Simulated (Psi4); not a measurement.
# CH3BCl (SMILES C[B]Cl): UCCSD/6-31G(d) (spherical functions, sweep point 7)

What is the vertical electron affinity of CH3BCl at UCCSD/6-31G* (spherical functions, sweep point 7)? 

The calculation is run with Psi4 1.11.

4 further runs of the same task are left out: 4 set aside as unsound or not needed.

## (1) The system as given

CH3BCl has 6 atoms, charge 0, and is taken as a doublet. As SMILES, `C[B]Cl`. The coordinates come from a PBE0-D4/def2-TZVP relaxation.

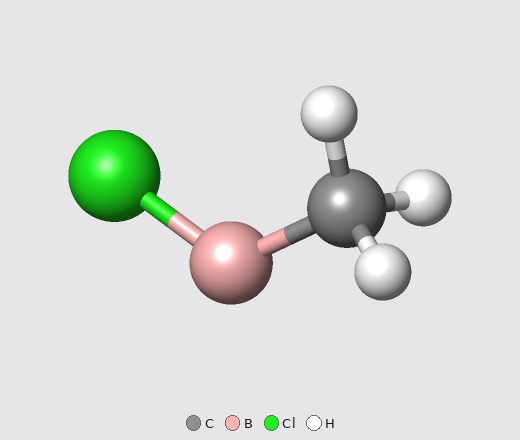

Viewed from a chosen angle; carbon grey, boron pink, chlorine green, hydrogen white.

## (2) A single-point energy at UCCSD/6-31G(d) (spherical functions, sweep point 7)

job.dat

```
memory 1600 MB

molecule mol {
  0 2
  C     -0.54783160     0.61453894    -0.59035044
  B      0.36906351    -2.00216483     0.31690707
  Cl     2.77374001    -2.56190171     2.45248656
  H     -2.02862099     1.21263725     0.73831600
  H      0.93390265     2.05753380    -0.54745366
  H     -1.42107405     0.55822510    -2.45739985
  units bohr
  symmetry c1
}

set {
  basis 6-31G*
  reference uhf
  puream true
  scf_type pk
  num_frozen_docc 7
  d_convergence 1e-10
  e_convergence 1e-10
  maxiter 100
}

e = energy('ccsd')
```

Run with:

```console
$ psi4 -n 1 job.dat job.out
```

job.out:

```text
Psi4 1.11 release

   => Loading Basis Set <=

    Name: 6-31G*
    Role: ORBITAL
    Keyword: BASIS

         ---------------------------------------------------------
                                   SCF
                              UHF Reference
                        1 Threads,   1525 MiB Core
         ---------------------------------------------------------

  ==> Geometry <==

    Molecular point group: c1
    Full point group: C1

    Geometry (in Bohr), charge = 0, multiplicity = 2:

       Center              X                  Y                   Z               Mass
    ------------   -----------------  -----------------  -----------------  -----------------
         C           -2.055138473426     2.260337282739    -1.899841437150    12.000000000000
         B           -1.138243363426    -0.356366487261    -0.992583927150    11.009305360000
         CL           1.266433136574    -0.916103367261     1.142995562850    34.968852682000
         H           -3.535927863426     2.858435592739    -0.571174997150     1.007825032230
         H           -0.573404223426     3.703332142739    -1.856944657150     1.007825032230
         H           -2.928380923426     2.204023442739    -3.766890847150     1.007825032230

  Running in c1 symmetry.

  Rotational constants: A =      2.15932  B =      0.16854  C =      0.16094 [cm^-1]
  Rotational constants: A =  64734.89440  B =   5052.57709  C =   4824.82611 [MHz]
  Nuclear repulsion =   76.029351733043185

  Charge       = 0
  Multiplicity = 2
  Electrons    = 31
  Nalpha       = 16
  Nbeta        = 15

  ==> Algorithm <==

  SCF Algorithm Type is PK.
  DIIS enabled.
  MOM disabled.
  Fractional occupation disabled.
  Guess Type is SAD.
  Energy threshold   = 1.00e-10
  Density threshold  = 1.00e-10
  Integral threshold = 1.00e-12

  ==> Primary Basis <==

  Basis Set: 6-31G*
    Blend: 6-31G*
    Number of shells: 26
    Number of basis functions: 52
    Number of Cartesian functions: 55
    Spherical Harmonics?: true
    Max angular momentum: 2

  ==> Integral Setup <==

  Using in-core PK algorithm.
   Calculation information:
      Number of atoms:                   6
      Number of AO shells:              26
      Number of primitives:             69
      Number of atomic orbitals:        55
      Number of basis functions:        52

      Integral cutoff                 1.00e-12
      Number of threads:                 1

  Performing in-core PK
  Using 1900262 doubles for integral storage.
  We computed 58792 shell quartets total.
  Whereas there are 61776 unique shell quartets.

  ==> DiskJK: Disk-Based J/K Matrices <==

    J tasked:                  Yes
    K tasked:                  Yes
    wK tasked:                  No
    Memory [MiB]:             1144
    Schwarz Cutoff:          1E-12

  Minimum eigenvalue in the overlap matrix is 9.0519134918E-03.
  Reciprocal condition number of the overlap matrix is 1.9119902867E-03.
    Using symmetric orthogonalization.

  ==> Pre-Iterations <==

  SCF Guess: Superposition of Atomic Densities via on-the-fly atomic UHF (no occupation information).

   -------------------------
    Irrep   Nso     Nmo
   -------------------------
     A         52      52
   -------------------------
    Total      52      52
   -------------------------

  ==> Iterations <==

                        Total Energy        Delta E     RMS |[F,P]|

   @UHF iter SAD:  -523.16181097309811   -5.23162e+02   0.00000e+00
   @UHF iter   1:  -523.70109243685204   -5.39281e-01   5.67855e-03 ADIIS/DIIS
   @UHF iter   2:  -523.75360979512186   -5.25174e-02   2.15962e-03 ADIIS/DIIS
   @UHF iter   3:  -523.76125756903082   -7.64777e-03   5.41181e-04 ADIIS/DIIS
   @UHF iter   4:  -523.76236123966328   -1.10367e-03   1.12878e-04 ADIIS/DIIS
   @UHF iter   5:  -523.76241279356009   -5.15539e-05   4.17143e-05 DIIS
   @UHF iter   6:  -523.76242117779839   -8.38424e-06   1.79464e-05 DIIS
   @UHF iter   7:  -523.76242291373057   -1.73593e-06   7.10485e-06 DIIS
   @UHF iter   8:  -523.76242320696508   -2.93235e-07   2.26189e-06 DIIS
   @UHF iter   9:  -523.76242324115537   -3.41903e-08   1.05228e-06 DIIS
   @UHF iter  10:  -523.76242325176543   -1.06101e-08   5.81114e-07 DIIS
   @UHF iter  11:  -523.76242325684632   -5.08089e-09   3.63961e-07 DIIS
   @UHF iter  12:  -523.76242325983731   -2.99099e-09   1.71140e-07 DIIS
   @UHF iter  13:  -523.76242326051033   -6.73026e-10   5.53434e-08 DIIS
   @UHF iter  14:  -523.76242326055035   -4.00178e-11   2.29715e-08 DIIS
   @UHF iter  15:  -523.76242326055558   -5.22959e-12   9.36758e-09 DIIS
   @UHF iter  16:  -523.76242326055592   -3.41061e-13   4.04877e-09 DIIS
   @UHF iter  17:  -523.76242326055603   -1.13687e-13   1.52012e-09 DIIS
   @UHF iter  18:  -523.76242326055592    1.13687e-13   5.06572e-10 DIIS
   @UHF iter  19:  -523.76242326055592    0.00000e+00   1.81823e-10 DIIS
   @UHF iter  20:  -523.76242326055569    2.27374e-13   8.00171e-11 DIIS
  Energy and wave function converged.

  ==> Post-Iterations <==

   @Spin Contamination Metric:   3.254424187E-03
   @S^2 Expected:                7.500000000E-01
   @S^2 Observed:                7.532544242E-01
   @S   Expected:                5.000000000E-01
   @S   Observed:                5.000000000E-01

    Orbital Energies [Eh]
    ---------------------

    Alpha Occupied:

       1A   -104.818322     2A    -11.215914     3A    -10.559887
       4A     -8.028433     5A     -8.025675     6A     -8.025312
       7A     -7.667782     8A     -1.122714     9A     -0.971513
      10A     -0.660278    11A     -0.587679    12A     -0.570676
      13A     -0.541981    14A     -0.484499    15A     -0.480319
      16A     -0.332228

    Alpha Virtual:

      17A      0.095062    18A      0.247402    19A      0.261093
      20A      0.301134    21A      0.328430    22A      0.403662
      23A      0.526227    24A      0.579253    25A      0.599955
      26A      0.617035    27A      0.636271    28A      0.663912
      29A      0.693148    30A      0.786552    31A      0.862859
      32A      0.903677    33A      0.942777    34A      1.052525
      35A      1.109030    36A      1.136178    37A      1.142572
      38A      1.143322    39A      1.165860    40A      1.218455
      41A      1.367743    42A      1.469869    43A      1.493958
      44A      1.615394    45A      1.686131    46A      1.956316
      47A      2.001947    48A      2.261406    49A      2.305263
      50A      2.599627    51A      2.651915    52A      2.741738

    Beta Occupied:

       1A   -104.817572     2A    -11.214701     3A    -10.559009
       4A     -8.027026     5A     -8.025541     6A     -8.023347
       7A     -7.647029     8A     -1.113137     9A     -0.963490
      10A     -0.628962    11A     -0.570086    12A     -0.565671
      13A     -0.522910    14A     -0.481091    15A     -0.462364

    Beta Virtual:

      16A      0.126907    17A      0.133091    18A      0.251864
      19A      0.280708    20A      0.305716    21A      0.336566
      22A      0.434685    23A      0.531526    24A      0.604578
      25A      0.624191    26A      0.628789    27A      0.663500
      28A      0.700699    29A      0.711162    30A      0.791129
      31A      0.874118    32A      0.919267    33A      0.961878
      34A      1.062159    35A      1.122555    36A      1.139995
      37A      1.147554    38A      1.149507    39A      1.183688
      40A      1.222595    41A      1.383435    42A      1.499057
      43A      1.523243    44A      1.652392    45A      1.711678
      46A      1.985977    47A      2.016578    48A      2.272280
      49A      2.321654    50A      2.602258    51A      2.659541
      52A      2.750670

    Final Occupation by Irrep:
              A
    DOCC [    15 ]
    SOCC [     1 ]
    NA   [    16 ]
    NB   [    15 ]

  @UHF Final Energy:  -523.76242326055569

   => Energetics <=

    Nuclear Repulsion Energy =             76.0293517330431854
    One-Electron Energy =                -871.8684013126462560
    Two-Electron Energy =                 272.0766263190473637
    Total Energy =                       -523.7624232605556927

  UHF NO Occupations:
  HONO-2 :   14  A 1.9995998
  HONO-1 :   15  A 1.9992174
  HONO-0 :   16  A 1.0000000
  LUNO+0 :   17  A 0.0007826
  LUNO+1 :   18  A 0.0004002
  LUNO+2 :   19  A 0.0002404
  LUNO+3 :   20  A 0.0001287

Computation Completed

Properties will be evaluated at   0.000000,   0.000000,   0.000000 [a0]

Properties computed using the SCF density matrix

 Multipole Moments:

 ------------------------------------------------------------------------------------
     Multipole            Electronic (a.u.)      Nuclear  (a.u.)        Total (a.u.)
 ------------------------------------------------------------------------------------

 L = 1.  Multiply by 2.5417464519 to convert [e a0] to [Debye]
 Dipole X            :          3.1769917           -3.5303973           -0.3534056
 Dipole Y            :         -4.5573223            4.9722252            0.4149029
 Dipole Z            :          2.8300768           -3.1260542           -0.2959774
 Magnitude           :                                                    0.6201956

 ------------------------------------------------------------------------------------

	total time  =          0 seconds =       0.00 minutes
 MINTS: Wrapper to libmints.

   Calculation information:
      Number of threads:                 1
      Number of atoms:                   6
      Number of AO shells:              26
      Number of SO shells:              26
      Number of primitives:             69
      Number of atomic orbitals:        55
      Number of basis functions:        52

      Number of irreps:                  1
      Integral cutoff                 1.00e-12
      Number of functions per irrep: [  52 ]

 OEINTS: Overlap, kinetic, potential, dipole, and quadrupole integrals
         stored in file 35.

      Computing two-electron integrals...done
      Computed 902348 non-zero two-electron integrals.
        Stored in file 33.

	Wfn Parameters:
	--------------------
	Wavefunction         = CCSD
	Number of irreps     = 1
	Number of MOs        = 52
	Number of active MOs = 45
	AO-Basis             = NONE
	Semicanonical        = false
	Reference            = UHF
	Print Level          = 1

	IRREP	# MOs	# FZDC	# DOCC	# SOCC	# VIRT	# FZVR
	-----	-----	------	------	------	------	------
	 A	   52	    7	    8	    1	    36	    0
	Transforming integrals...
	IWL integrals will be deleted.
	(OO|OO)...
	Presorting SO-basis two-electron integrals.
	Sorting File: SO Ints (nn|nn) nbuckets = 1
	Constructing frozen core operators
	Starting AA/AB first half-transformation.
	Sorting AA/AB half-transformed integrals.
	Starting BB first half-transformation.
	Sorting BB half-transformed integrals.
	First half integral transformation complete.
	Starting AA second half-transformation.
	Starting AB second half-transformation.
	Starting BB second half-transformation.
	Two-electron integral transformation complete.
	(OO|OV)...
	Starting AA second half-transformation.
	Starting AB second half-transformation.
	Starting BB second half-transformation.
	Two-electron integral transformation complete.
	(OO|VV)...
	Starting AA second half-transformation.
	Starting AB second half-transformation.
	Starting BB second half-transformation.
	Two-electron integral transformation complete.
	(OV|OO)...
	Starting AA/AB first half-transformation.
	Sorting AA/AB half-transformed integrals.
	Starting BB first half-transformation.
	Sorting BB half-transformed integrals.
	First half integral transformation complete.
	Starting AA second half-transformation.
	Starting AB second half-transformation.
	Starting BB second half-transformation.
	Two-electron integral transformation complete.
	(OV|OV)...
	Starting AA second half-transformation.
	Starting AB second half-transformation.
	Starting BB second half-transformation.
	Two-electron integral transformation complete.
	(OV|VV)...
	Starting AA second half-transformation.
	Starting AB second half-transformation.
	Starting BB second half-transformation.
	Two-electron integral transformation complete.
	(VV|OO)...
	Starting AA/AB first half-transformation.
	Sorting AA/AB half-transformed integrals.
	Starting BB first half-transformation.
	Sorting BB half-transformed integrals.
	First half integral transformation complete.
	Starting AA second half-transformation.
	Starting AB second half-transformation.
	Starting BB second half-transformation.
	Two-electron integral transformation complete.
	(VV|OV)...
	Starting AA second half-transformation.
	Starting AB second half-transformation.
	Starting BB second half-transformation.
	Two-electron integral transformation complete.
	(VV|VV)...
	Starting AA second half-transformation.
	Starting AB second half-transformation.
	Starting BB second half-transformation.
	Two-electron integral transformation complete.
	Frozen core energy     =   -547.29577961528992

	Size of irrep 0 of <AB|CD> integrals:      0.397 (MW) /      3.175 (MB)
	Total:                                     0.397 (MW) /      3.175 (MB)

	Size of irrep 0 of <ab|cd> integrals:      0.444 (MW) /      3.548 (MB)
	Total:                                     0.444 (MW) /      3.548 (MB)

	Size of irrep 0 of <Ab|Cd> integrals:      1.774 (MW) /     14.194 (MB)
	Total:                                     1.774 (MW) /     14.194 (MB)

	Size of irrep 0 of <IA|BC> integrals:      0.420 (MW) /      3.359 (MB)
	Total:                                     0.420 (MW) /      3.359 (MB)

	Size of irrep 0 of <ia|bc> integrals:      0.405 (MW) /      3.242 (MB)
	Total:                                     0.405 (MW) /      3.242 (MB)

	Size of irrep 0 of <Ia|Bc> integrals:      0.444 (MW) /      3.548 (MB)
	Total:                                     0.444 (MW) /      3.548 (MB)

	Size of irrep 0 of <iA|bC> integrals:      0.384 (MW) /      3.069 (MB)
	Total:                                     0.384 (MW) /      3.069 (MB)

	Size of irrep 0 of tIjAb amplitudes:       0.096 (MW) /      0.767 (MB)
	Total:                                     0.096 (MW) /      0.767 (MB)

	Nuclear Rep. energy          =     76.02935173304319
	SCF energy                   =   -523.76242326055569
	One-electron energy          =    -93.93239064954498
	Two-electron (AA) energy     =      9.93407997832055
	Two-electron (BB) energy     =      7.81556707972572
	Two-electron (AB) energy     =     23.68674821318889
	Two-electron energy          =     41.43639527123516
	Reference energy             =   -523.76242326055649

	total time  =          0 seconds =       0.00 minutes
            **************************
            *                        *
            *        CCENERGY        *
            *                        *
            **************************

    Nuclear Rep. energy (wfn)     =   76.029351733043185
    SCF energy          (wfn)     = -523.762423260555693
    Reference energy    (file100) = -523.762423260556488

    Input parameters:
    -----------------
    Wave function   =     CCSD
    Reference wfn   =     UHF
    Brueckner       =     No
    Memory (Mbytes) =     1600.0
    Maxiter         =    100
    R_Convergence   =     1.0e-07
    E_Convergence   =     1.0e-10
    Restart         =     Yes
    DIIS            =     Yes
    AO Basis        =     NONE
    ABCD            =     NEW
    Cache Level     =     2
    Cache Type      =     LRU
    Print Level     =     1
    Num. of threads =     1
    # Amps to Print =     10
    Print MP2 Amps? =     No
    Analyze T2 Amps =     No
    Print Pair Ener =     No
    Local CC        =     No
    SCS-MP2         =     False
    SCSN-MP2        =     False
    SCS-CCSD        =     False

MP2 correlation energy -0.3132095674963289
                Solving CC Amplitude Equations
                ------------------------------
  Iter             Energy              RMS        T1Diag      D1Diag    New D1Diag    D2Diag
  ----     ---------------------    ---------   ----------  ----------  ----------   --------
     0        -0.313209567496329    0.000e+00    0.000000    0.000000    0.000000    0.000000
     1        -0.337837993305379    6.969e-02    0.012361    0.000000    0.000000    0.000000
     2        -0.346900825431327    2.202e-02    0.014912    0.000000    0.000000    0.000000
     3        -0.348797038697389    1.150e-02    0.017621    0.000000    0.000000    0.000000
     4        -0.348752008729380    3.953e-03    0.018766    0.000000    0.000000    0.000000
     5        -0.348703507934875    1.432e-03    0.019140    0.000000    0.000000    0.000000
     6        -0.348709587580809    4.555e-04    0.019215    0.000000    0.000000    0.000000
     7        -0.348711754267772    1.751e-04    0.019222    0.000000    0.000000    0.000000
     8        -0.348712592776986    5.881e-05    0.019220    0.000000    0.000000    0.000000
     9        -0.348712499086291    2.050e-05    0.019219    0.000000    0.000000    0.000000
    10        -0.348712628887899    8.689e-06    0.019218    0.000000    0.000000    0.000000
    11        -0.348712737367237    4.411e-06    0.019218    0.000000    0.000000    0.000000
    12        -0.348712838772218    3.000e-06    0.019218    0.000000    0.000000    0.000000
    13        -0.348712856315089    1.967e-06    0.019218    0.000000    0.000000    0.000000
    14        -0.348712829504143    1.084e-06    0.019218    0.000000    0.000000    0.000000
    15        -0.348712816473975    4.270e-07    0.019218    0.000000    0.000000    0.000000
    16        -0.348712824118895    1.663e-07    0.019218    0.000000    0.000000    0.000000
    17        -0.348712827087963    6.855e-08    0.019218    0.000000    0.000000    0.000000
    18        -0.348712828053611    2.789e-08    0.019218    0.000000    0.000000    0.000000
    19        -0.348712827896997    1.258e-08    0.019218    0.000000    0.000000    0.000000
    20        -0.348712827761895    5.351e-09    0.019218    0.000000    0.000000    0.000000
    21        -0.348712827785773    1.981e-09    0.019218    0.000000    0.000000    0.000000
    22        -0.348712827829027    9.213e-10    0.019218    0.000000    0.000000    0.000000

    Iterations converged.

    Largest TIA Amplitudes:
              7   0        -0.0294185075
              4   0         0.0224909722
              7   9         0.0100140532
              8   1         0.0087343708
              6   0         0.0078351472
              3  21        -0.0066457248
              3   2         0.0063821019
              8   4         0.0062842474
              3  18         0.0055548407
              4   3         0.0047660816

    Largest Tia Amplitudes:
              7   0        -0.0299525217
              6   1         0.0293544038
              4   0        -0.0181255083
              3   1         0.0180143455
              4   1         0.0110223114
              2   0         0.0104756276
              3   0         0.0101270748
              6   9         0.0099600484
              2   3        -0.0086410665
              7  13        -0.0060909803

    Largest TIJAB Amplitudes:
      7   6  20  19        -0.0168525737
      7   2   6   0         0.0120182724
      8   5   5   2         0.0114223955
      7   5  20  19         0.0108370872
      7   5   2   0         0.0106309138
      8   7  20  19         0.0105823178
      8   7   2   0         0.0104041618
      7   6   2   0         0.0100417489
      4   3  13   4         0.0095853714
      8   7   5   0         0.0094811912

    Largest Tijab Amplitudes:
      7   6  21  20        -0.0178605806
      7   6  20  19         0.0122026099
      6   5   3   1        -0.0117783507
      6   2   7   1        -0.0107464416
      4   3  15   4         0.0103049803
      6   5   1   0        -0.0093901279
      7   5   3   0         0.0092929168
      6   5  18   7        -0.0092883097
      4   3  14   5         0.0092746527
      6   5  21  20        -0.0092411096

    Largest TIjAb Amplitudes:
      7   6   0   1         0.0282053414
      2   2   0   1        -0.0278811452
      4   4   3   4        -0.0275423121
      7   6  19  20         0.0224301341
      7   6  20  21         0.0215364481
      8   2   0   1        -0.0206796526
      7   6   9   9        -0.0191421947
      4   3   3   4        -0.0186486478
      7   6  17  18         0.0185587975
      2   2   2   3        -0.0183314475

    SCF energy       (wfn)                    = -523.762423260555693
    Reference energy (file100)                = -523.762423260556488

    Opposite-spin MP2 correlation energy      =   -0.235502008693975
    Same-spin MP2 correlation energy          =   -0.077707558802354
    Singles MP2 correlation energy            =   -0.000000000000000
    MP2 correlation energy                    =   -0.313209567496329
      * MP2 total energy                      = -524.075632828052790

    Opposite-spin CCSD correlation energy     =   -0.273044206557087
    Same-spin CCSD correlation energy         =   -0.075668621271940
    Singles CCSD correlation energy           =    0.000000000000000
    CCSD correlation energy                   =   -0.348712827829027
      * CCSD total energy                     = -524.111136088385479

    Psi4 run time: 0:00:04.52
```

It took 5.4 s on 1 thread of Intel Xeon 6975P-C (Granite Rapids), shared host; peak memory 0.23 GiB.

(Part 1 of 2 ends here.)
